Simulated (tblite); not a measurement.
## Run report: C₆H₁₀O₂, geometry relaxation

C₆H₁₀O₂, computed with GFN2-xTB geometry optimisation, gas phase (tblite 0.8.0).

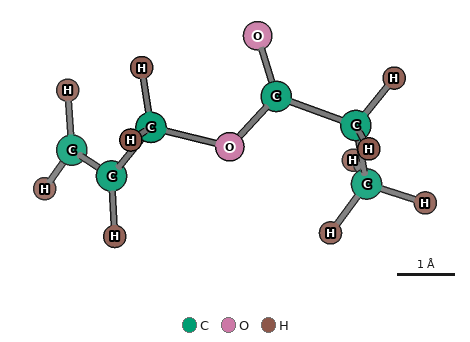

Fig. 1: The structure as given in the input (ball-and-stick view, seen at a tilt). Bond lengths as drawn: C–C 1.34 to 1.52 Å, C–H 1.08 to 1.10 Å and C–O 1.23 to 1.44 Å.

Input:
```
{"job": {"xc": "GFN2-xTB", "basis": "xTB", "kind": "relax"}, "charge": 0, "multiplicity": 1}
C      2.826700     0.370900    -0.977600
C      2.220900     0.145800     0.192100
C      1.393900    -1.064200     0.506300
O      0.072600    -0.600000     0.847600
C     -0.897800    -0.802200    -0.069600
O     -0.758600    -1.345800    -1.165400
C     -2.202200    -0.224700     0.404100
C     -2.224700     1.282100     0.238900
H      2.717200    -0.315400    -1.811400
H      3.410600     1.265900    -1.129200
H      2.347400     0.857500     1.007000
H      1.793800    -1.578100     1.379100
H      1.375300    -1.783800    -0.309100
H     -2.349600    -0.510600     1.452800
H     -3.017300    -0.683500    -0.161800
H     -1.445500     1.758700     0.836400
H     -2.075400     1.557700    -0.810200
H     -3.196000     1.676000     0.558800
```

The first line tells a small driver script what to run in tblite; the rest is the geometry in Å.

Hardware: 1 CPU thread, shared host.

Launched with:
```bash
OMP_NUM_THREADS=1 python <driver script> task.json out
```

The program's output:
```
step      E/eV     max force
  0    -708.86986    2.263
  1    -708.90971    2.484
  2    -708.95406    0.290
  3    -708.96068    0.272
  4    -708.96754    0.237
  5    -708.96999    0.134
  6    -708.97238    0.094
  7    -708.97309    0.075
  8    -708.97373    0.057
  9    -708.97423    0.057
 10    -708.97475    0.065
 11    -708.97521    0.050
 12    -708.97567    0.055
 13    -708.97614    0.050
 14    -708.97662    0.052
 15    -708.97703    0.049
 16    -708.97735    0.036
 17    -708.97735    0.036
 18    -708.97748    0.029
 19    -708.97765    0.056
 20    -708.97770    0.041
 21    -708.97776    0.030
 22    -708.97790    0.028
 23    -708.97795    0.036
 24    -708.97803    0.035
 25    -708.97815    0.027
 26    -708.97820    0.028
 27    -708.97832    0.029
 28    -708.97841    0.021
 29    -708.97850    0.024
 30    -708.97859    0.025
 31    -708.97872    0.038
 32    -708.97890    0.050
 33    -708.97909    0.043
 34    -708.97926    0.026
 35    -708.97939    0.029
 36    -708.97950    0.028
 37    -708.97962    0.038
 38    -708.97975    0.046
 39    -708.97991    0.045
 40    -708.98007    0.031
 41    -708.98023    0.029
 42    -708.98037    0.031
 43    -708.98051    0.041
 44    -708.98070    0.043
 45    -708.98093    0.038
 46    -708.98117    0.037
 47    -708.98138    0.032
 48    -708.98156    0.036
 49    -708.98166    0.079
 50    -708.98187    0.035
 51    -708.98199    0.042
 52    -708.98212    0.033
 53    -708.98222    0.032
 54    -708.98234    0.032
 55    -708.98242    0.022
 56    -708.98247    0.024
 57    -708.98250    0.018
 58    -708.98253    0.012
 59    -708.98255    0.014
 60    -708.98257    0.019
 61    -708.98259    0.018
 62    -708.98262    0.014
 63    -708.98265    0.013
 64    -708.98267    0.014
 65    -708.98270    0.017
 66    -708.98273    0.015
 67    -708.98276    0.015
 68    -708.98280    0.016
 69    -708.98285    0.019
 70    -708.98292    0.021
 71    -708.98300    0.019
 72    -708.98306    0.020
 73    -708.98312    0.029
 74    -708.98318    0.023
 75    -708.98327    0.025
 76    -708.98339    0.024
 77    -708.98351    0.025
 78    -708.98361    0.025
 79    -708.98369    0.019
 80    -708.98376    0.017
 81    -708.98382    0.019
 82    -708.98389    0.024
 83    -708.98397    0.022
 84    -708.98403    0.017
 85    -708.98407    0.011
 86    -708.98409    0.012
 87    -708.98411    0.013
 88    -708.98413    0.009
 89    -708.98415    0.010
 90    -708.98416    0.009
 91    -708.98417    0.014
 92    -708.98418    0.011
 93    -708.98419    0.009
 94    -708.98419    0.005
 95    -708.98420    0.006
 96    -708.98420    0.008
 97    -708.98421    0.006
 98    -708.98422    0.005
 99    -708.98422    0.004
100    -708.98422    0.005
101    -708.98423    0.006
102    -708.98423    0.005
103    -708.98423    0.004
104    -708.98424    0.006
105    -708.98424    0.006
106    -708.98425    0.007
107    -708.98426    0.008
108    -708.98427    0.008
109    -708.98427    0.008
110    -708.98428    0.007
111    -708.98429    0.006
112    -708.98429    0.005
113    -708.98430    0.005
114    -708.98430    0.005
115    -708.98430    0.003
```

Trajectory as extended XYZ (Å, eV, eV/Å), 12 frames, from step=0 to step=115:
```
18
Properties=species:S:1:pos:R:3:forces:R:3 step=0 energy=-708.86986
C     2.8267    0.3709   -0.9776   -0.6060  -0.2460   0.6900
C     2.2209    0.1458    0.1921    0.8950   0.1970  -0.7540
C     1.3939   -1.0642    0.5063    0.0120   0.5070   0.1740
O     0.0726   -0.6000    0.8476   -0.3090  -0.7750  -0.8630
C    -0.8978   -0.8022   -0.0696    0.4560  -0.5600  -1.5020
O    -0.7586   -1.3458   -1.1654    0.1140   0.8640   2.0890
C    -2.2022   -0.2247    0.4041   -0.3790  -0.4990   0.3600
C    -2.2247    1.2821    0.2389   -0.1470   0.5150  -0.0820
H     2.7172   -0.3154   -1.8114    0.0910   0.2040   0.2190
H     3.4106    1.2659   -1.1292   -0.0470  -0.1470  -0.0770
H     2.3474    0.8575    1.0070   -0.1690  -0.2020  -0.1600
H     1.7938   -1.5781    1.3791   -0.0460   0.0250   0.3170
H     1.3753   -1.7838   -0.3091   -0.2490   0.1070  -0.3020
H    -2.3496   -0.5106    1.4528    0.1240   0.2010  -0.0500
H    -3.0173   -0.6835   -0.1618    0.1150   0.0720  -0.1410
H    -1.4455    1.7587    0.8364   -0.0740  -0.1050  -0.0700
H    -2.0754    1.5577   -0.8102   -0.0110  -0.0840   0.2130
H    -3.1960    1.6760    0.5588    0.2290  -0.0740  -0.0620
18
Properties=species:S:1:pos:R:3:forces:R:3 step=10 energy=-708.97475
C     2.8159    0.3693   -0.9730   -0.0250  -0.0030  -0.0060
C     2.2412    0.1443    0.1927   -0.0030  -0.0050   0.0350
C     1.3943   -1.0536    0.5071    0.0230   0.0170   0.0030
O     0.0619   -0.6397    0.8387   -0.0070   0.0040   0.0210
C    -0.8951   -0.8067   -0.0780    0.0140   0.0300  -0.0560
O    -0.7286   -1.3335   -1.1461    0.0130   0.0190   0.0110
C    -2.2079   -0.2369    0.4099   -0.0470   0.0080   0.0180
C    -2.2278    1.2828    0.2398    0.0110   0.0150  -0.0110
H     2.7208   -0.3147   -1.8003   -0.0120  -0.0190   0.0280
H     3.4072    1.2524   -1.1483   -0.0010  -0.0160  -0.0020
H     2.3360    0.8499    1.0071   -0.0050   0.0210  -0.0080
H     1.7717   -1.5634    1.4008    0.0040  -0.0090  -0.0550
H     1.3553   -1.7444   -0.3412   -0.0110   0.0160   0.0160
H    -2.3349   -0.4882    1.4623    0.0020  -0.0200   0.0260
H    -3.0105   -0.6841   -0.1757   -0.0110  -0.0260  -0.0020
H    -1.4448    1.7436    0.8368    0.0170  -0.0110  -0.0080
H    -2.0749    1.5478   -0.8036    0.0110   0.0050  -0.0060
H    -3.1885    1.6813    0.5600    0.0250  -0.0260  -0.0030
18
Properties=species:S:1:pos:R:3:forces:R:3 step=20 energy=-708.97770
C     2.8090    0.3654   -0.9686   -0.0050  -0.0010   0.0080
C     2.2360    0.1532    0.2004    0.0110  -0.0050  -0.0010
C     1.3905   -1.0455    0.5086   -0.0090  -0.0030   0.0030
O     0.0578   -0.6391    0.8459   -0.0040  -0.0090   0.0100
C    -0.8933   -0.8002   -0.0793    0.0070   0.0300   0.0210
O    -0.7160   -1.3107   -1.1527    0.0010  -0.0030  -0.0410
C    -2.2098   -0.2415    0.4103    0.0020  -0.0070   0.0060
C    -2.2221    1.2777    0.2369    0.0020   0.0050   0.0010
H     2.7089   -0.3320   -1.7835   -0.0060  -0.0100   0.0000
H     3.4050    1.2417   -1.1571    0.0050   0.0050  -0.0030
H     2.3310    0.8642    1.0095   -0.0110   0.0110   0.0010
H     1.7718   -1.5729    1.3888    0.0070   0.0050  -0.0040
H     1.3455   -1.7230   -0.3494    0.0100  -0.0070  -0.0030
H    -2.3303   -0.4912    1.4640   -0.0080  -0.0120   0.0170
H    -3.0122   -0.6943   -0.1714   -0.0080   0.0010  -0.0070
H    -1.4333    1.7311    0.8317    0.0100   0.0030   0.0010
H    -2.0686    1.5440   -0.8061   -0.0010  -0.0120  -0.0100
H    -3.1788    1.6794    0.5609   -0.0020   0.0090   0.0010
18
Properties=species:S:1:pos:R:3:forces:R:3 step=31 energy=-708.97872
C     2.8048    0.3629   -0.9678   -0.0040  -0.0030   0.0130
C     2.2257    0.1579    0.1997    0.0340  -0.0160  -0.0070
C     1.3904   -1.0477    0.5107    0.0080  -0.0030  -0.0020
O     0.0550   -0.6565    0.8536   -0.0090  -0.0190  -0.0120
C    -0.8920   -0.7930   -0.0797   -0.0150  -0.0020  -0.0210
O    -0.7120   -1.2721   -1.1677    0.0270   0.0090   0.0140
C    -2.2107   -0.2445    0.4156   -0.0100   0.0180   0.0040
C    -2.2190    1.2749    0.2377    0.0000   0.0050  -0.0040
H     2.7093   -0.3419   -1.7773   -0.0040  -0.0010   0.0070
H     3.4021    1.2374   -1.1619   -0.0130   0.0050   0.0050
H     2.3148    0.8724    1.0069   -0.0150   0.0080  -0.0160
H     1.7799   -1.5708    1.3899    0.0040   0.0070   0.0040
H     1.3559   -1.7268   -0.3470   -0.0220   0.0030   0.0030
H    -2.3343   -0.4984    1.4682    0.0090   0.0050   0.0040
H    -3.0134   -0.6930   -0.1702    0.0110  -0.0060   0.0070
H    -1.4238    1.7304    0.8233   -0.0010  -0.0120   0.0000
H    -2.0698    1.5293   -0.8091   -0.0050   0.0110   0.0020
H    -3.1715    1.6857    0.5639    0.0050  -0.0090  -0.0020
18
Properties=species:S:1:pos:R:3:forces:R:3 step=41 energy=-708.98023
C     2.7946    0.3538   -0.9661   -0.0120   0.0040   0.0050
C     2.2052    0.1572    0.1973    0.0140  -0.0060  -0.0160
C     1.3888   -1.0586    0.5181    0.0070  -0.0040   0.0030
O     0.0500   -0.6891    0.8690   -0.0070  -0.0180  -0.0140
C    -0.8825   -0.7768   -0.0855   -0.0080  -0.0070  -0.0190
O    -0.6828   -1.1963   -1.1942    0.0110  -0.0020   0.0140
C    -2.2053   -0.2467    0.4164   -0.0030   0.0270   0.0100
C    -2.2143    1.2723    0.2344   -0.0100   0.0150   0.0040
H     2.7188   -0.3645   -1.7653    0.0120  -0.0040  -0.0010
H     3.3767    1.2373   -1.1648   -0.0040   0.0050  -0.0120
H     2.2695    0.8908    0.9898   -0.0150  -0.0160   0.0040
H     1.7933   -1.5725    1.3954   -0.0070   0.0000   0.0140
H     1.3546   -1.7408   -0.3373    0.0120   0.0070   0.0020
H    -2.3168   -0.4946    1.4715    0.0000  -0.0090   0.0060
H    -3.0108   -0.7021   -0.1601    0.0240   0.0080  -0.0020
H    -1.4091    1.7214    0.8115   -0.0100   0.0130  -0.0130
H    -2.0786    1.5279   -0.8142    0.0060  -0.0050   0.0090
H    -3.1600    1.6875    0.5731   -0.0100  -0.0080   0.0070
18
Properties=species:S:1:pos:R:3:forces:R:3 step=52 energy=-708.98212
C     2.7787    0.3427   -0.9662   -0.0010   0.0020  -0.0110
C     2.1790    0.1481    0.1918   -0.0030  -0.0030   0.0050
C     1.3949   -1.0847    0.5273   -0.0050   0.0010   0.0080
O     0.0509   -0.7372    0.8799   -0.0050  -0.0030  -0.0110
C    -0.8637   -0.7538   -0.0954    0.0110  -0.0260  -0.0170
O    -0.6463   -1.1092   -1.2232   -0.0070   0.0170   0.0280
C    -2.1878   -0.2387    0.4181    0.0100  -0.0030  -0.0060
C    -2.2160    1.2799    0.2358   -0.0120   0.0070  -0.0020
H     2.7472   -0.3961   -1.7496    0.0020  -0.0050   0.0040
H     3.3263    1.2448   -1.1791    0.0020   0.0040   0.0050
H     2.1946    0.8996    0.9701    0.0120  -0.0020  -0.0090
H     1.8047   -1.5788    1.4132    0.0190  -0.0060  -0.0090
H     1.3743   -1.7750   -0.3217    0.0110  -0.0050   0.0120
H    -2.2858   -0.4938    1.4731   -0.0120   0.0080  -0.0060
H    -2.9910   -0.7012   -0.1554    0.0000   0.0110   0.0060
H    -1.4078    1.7440    0.7965   -0.0020  -0.0060   0.0020
H    -2.1003    1.5321   -0.8155    0.0040   0.0080  -0.0060
H    -3.1607    1.6837    0.5892   -0.0240   0.0010   0.0070
18
Properties=species:S:1:pos:R:3:forces:R:3 step=62 energy=-708.98262
C     2.7746    0.3385   -0.9682    0.0050  -0.0030  -0.0020
C     2.1731    0.1436    0.1890   -0.0040  -0.0010  -0.0010
C     1.3996   -1.0945    0.5308   -0.0040   0.0060   0.0020
O     0.0527   -0.7557    0.8839    0.0000   0.0020  -0.0050
C    -0.8573   -0.7483   -0.0963    0.0080  -0.0040  -0.0060
O    -0.6354   -1.0840   -1.2289   -0.0020   0.0110   0.0090
C    -2.1832   -0.2342    0.4167    0.0090  -0.0090   0.0000
C    -2.2220    1.2845    0.2361    0.0010  -0.0020  -0.0010
H     2.7566   -0.4057   -1.7468   -0.0040   0.0030   0.0020
H     3.3125    1.2463   -1.1820    0.0020  -0.0050  -0.0020
H     2.1798    0.9010    0.9617    0.0020  -0.0060  -0.0040
H     1.8167   -1.5810    1.4177   -0.0030   0.0010  -0.0040
H     1.3866   -1.7899   -0.3143   -0.0050   0.0040   0.0080
H    -2.2825   -0.4886    1.4716   -0.0030  -0.0030   0.0000
H    -2.9856   -0.6985   -0.1566    0.0060   0.0000   0.0010
H    -1.4157    1.7523    0.7961   -0.0020   0.0040   0.0090
H    -2.1094    1.5408   -0.8145    0.0000   0.0000  -0.0070
H    -3.1696    1.6799    0.5928   -0.0060   0.0000   0.0000
18
Properties=species:S:1:pos:R:3:forces:R:3 step=73 energy=-708.98312
C     2.7722    0.3248   -0.9750    0.0010  -0.0060   0.0050
C     2.1665    0.1369    0.1811    0.0100  -0.0030   0.0030
C     1.4022   -1.1032    0.5366    0.0080   0.0100   0.0070
O     0.0553   -0.7722    0.8956    0.0070  -0.0030   0.0040
C    -0.8426   -0.7257   -0.0940    0.0000   0.0090   0.0010
O    -0.6047   -1.0157   -1.2357   -0.0010  -0.0040  -0.0290
C    -2.1759   -0.2317    0.4167   -0.0020  -0.0030   0.0010
C    -2.2352    1.2869    0.2400   -0.0030  -0.0030  -0.0010
H     2.7576   -0.4248   -1.7484    0.0060   0.0000   0.0000
H     3.3096    1.2323   -1.1918   -0.0110  -0.0070  -0.0100
H     2.1671    0.9014    0.9467    0.0040  -0.0060   0.0010
H     1.8275   -1.5773    1.4260   -0.0040  -0.0070  -0.0020
H     1.3892   -1.8075   -0.3017    0.0030   0.0200   0.0130
H    -2.2800   -0.4921    1.4694    0.0060  -0.0050   0.0020
H    -2.9671   -0.7045   -0.1650   -0.0110   0.0030   0.0030
H    -1.4414    1.7668    0.8082   -0.0080  -0.0060   0.0070
H    -2.1165    1.5466   -0.8092   -0.0050   0.0020   0.0010
H    -3.1925    1.6652    0.5895    0.0000   0.0090  -0.0050
18
Properties=species:S:1:pos:R:3:forces:R:3 step=83 energy=-708.98397
C     2.7770    0.3019   -0.9851   -0.0080  -0.0030   0.0050
C     2.1802    0.1269    0.1780    0.0140   0.0060  -0.0070
C     1.4078   -1.1043    0.5469    0.0170   0.0110  -0.0070
O     0.0609   -0.7672    0.9012    0.0120  -0.0100  -0.0070
C    -0.8260   -0.6937   -0.0970   -0.0040   0.0080   0.0110
O    -0.5730   -0.9457   -1.2445    0.0010  -0.0050  -0.0210
C    -2.1707   -0.2294    0.4128   -0.0110   0.0000   0.0020
C    -2.2633    1.2889    0.2487   -0.0020  -0.0030   0.0010
H     2.7536   -0.4532   -1.7530   -0.0080  -0.0040   0.0050
H     3.3135    1.2063   -1.2172    0.0000  -0.0100   0.0070
H     2.1950    0.8976    0.9372   -0.0090  -0.0050   0.0020
H     1.8293   -1.5759    1.4396   -0.0090   0.0070  -0.0040
H     1.3923   -1.8133   -0.2871    0.0020   0.0040   0.0090
H    -2.2750   -0.5046    1.4617    0.0090   0.0070   0.0100
H    -2.9501   -0.7125   -0.1759   -0.0090  -0.0050  -0.0130
H    -1.4994    1.7820    0.8455    0.0010   0.0010  -0.0070
H    -2.1216    1.5605   -0.7949    0.0030   0.0040   0.0110
H    -3.2393    1.6421    0.5722    0.0000  -0.0040   0.0020
18
Properties=species:S:1:pos:R:3:forces:R:3 step=94 energy=-708.98419
C     2.7762    0.2943   -0.9869    0.0000   0.0010  -0.0020
C     2.1810    0.1256    0.1775    0.0000   0.0020  -0.0010
C     1.4107   -1.1053    0.5492   -0.0010   0.0010   0.0000
O     0.0619   -0.7719    0.8993   -0.0020  -0.0020   0.0010
C    -0.8209   -0.6834   -0.1014    0.0000  -0.0020  -0.0020
O    -0.5633   -0.9177   -1.2518    0.0020  -0.0020  -0.0020
C    -2.1682   -0.2287    0.4111    0.0010  -0.0010  -0.0010
C    -2.2706    1.2893    0.2512    0.0000  -0.0010   0.0020
H     2.7495   -0.4657   -1.7496    0.0000  -0.0020   0.0000
H     3.3136    1.1962   -1.2247    0.0030   0.0010   0.0010
H     2.1929    0.8986    0.9343    0.0030   0.0020   0.0000
H     1.8293   -1.5716    1.4457   -0.0020   0.0000   0.0000
H     1.4005   -1.8177   -0.2816   -0.0020  -0.0020   0.0030
H    -2.2677   -0.5054    1.4602    0.0000  -0.0020  -0.0010
H    -2.9456   -0.7155   -0.1781    0.0000   0.0000   0.0000
H    -1.5121    1.7853    0.8525   -0.0010   0.0030  -0.0020
H    -2.1257    1.5662   -0.7903   -0.0040   0.0010   0.0030
H    -3.2504    1.6338    0.5724    0.0020   0.0020   0.0010
18
Properties=species:S:1:pos:R:3:forces:R:3 step=104 energy=-708.98424
C     2.7781    0.2942   -0.9870   -0.0010   0.0000  -0.0030
C     2.1835    0.1264    0.1779    0.0010   0.0020   0.0000
C     1.4100   -1.1026    0.5496    0.0010   0.0020  -0.0010
O     0.0611   -0.7675    0.8974    0.0020   0.0010   0.0000
C    -0.8223   -0.6852   -0.1034    0.0020   0.0000   0.0000
O    -0.5655   -0.9258   -1.2527    0.0000   0.0010   0.0040
C    -2.1692   -0.2294    0.4093    0.0020   0.0010  -0.0010
C    -2.2716    1.2891    0.2525    0.0010   0.0000   0.0000
H     2.7468   -0.4646   -1.7508    0.0020  -0.0020  -0.0020
H     3.3196    1.1940   -1.2239    0.0000   0.0000  -0.0010
H     2.2004    0.8987    0.9351   -0.0010   0.0000   0.0030
H     1.8273   -1.5685    1.4470   -0.0040   0.0000  -0.0010
H     1.3995   -1.8160   -0.2803    0.0010  -0.0010   0.0020
H    -2.2675   -0.5081    1.4581   -0.0050   0.0010  -0.0030
H    -2.9471   -0.7150   -0.1802    0.0010   0.0020   0.0010
H    -1.5123    1.7851    0.8527    0.0020  -0.0040   0.0010
H    -2.1289    1.5682   -0.7887   -0.0040  -0.0010   0.0000
H    -3.2507    1.6333    0.5762    0.0010  -0.0010   0.0000
18
Properties=species:S:1:pos:R:3:forces:R:3 step=115 energy=-708.98430
C     2.7803    0.2905   -0.9888    0.0000  -0.0010   0.0000
C     2.1858    0.1259    0.1768   -0.0010   0.0010   0.0010
C     1.4103   -1.1008    0.5520   -0.0010   0.0010   0.0000
O     0.0610   -0.7637    0.8967    0.0000   0.0000   0.0000
C    -0.8205   -0.6811   -0.1058    0.0010  -0.0010  -0.0010
O    -0.5608   -0.9191   -1.2549   -0.0010   0.0010   0.0030
C    -2.1697   -0.2298    0.4056    0.0020  -0.0020  -0.0010
C    -2.2752    1.2889    0.2554    0.0000  -0.0010   0.0000
H     2.7485   -0.4699   -1.7510    0.0000  -0.0020   0.0000
H     3.3226    1.1892   -1.2276    0.0000  -0.0010   0.0000
H     2.2039    0.8996    0.9325    0.0000   0.0020   0.0000
H     1.8247   -1.5631    1.4527    0.0010  -0.0010  -0.0020
H     1.4009   -1.8182   -0.2744    0.0000   0.0020   0.0000
H    -2.2703   -0.5130    1.4529    0.0000  -0.0010  -0.0020
H    -2.9453   -0.7147   -0.1876    0.0010   0.0010   0.0000
H    -1.5113    1.7828    0.8515    0.0000   0.0010   0.0010
H    -2.1418    1.5724   -0.7858    0.0000   0.0010  -0.0010
H    -3.2519    1.6304    0.5887   -0.0010   0.0010   0.0010
```

Summary:

- outcome: converged
- total energy: −708.9843 eV
- wall time: 2.1 s
- peak memory: 0.19 GiB

Hardware used: one thread of Intel Xeon at 2.5 GHz. The machine was shared with other jobs.
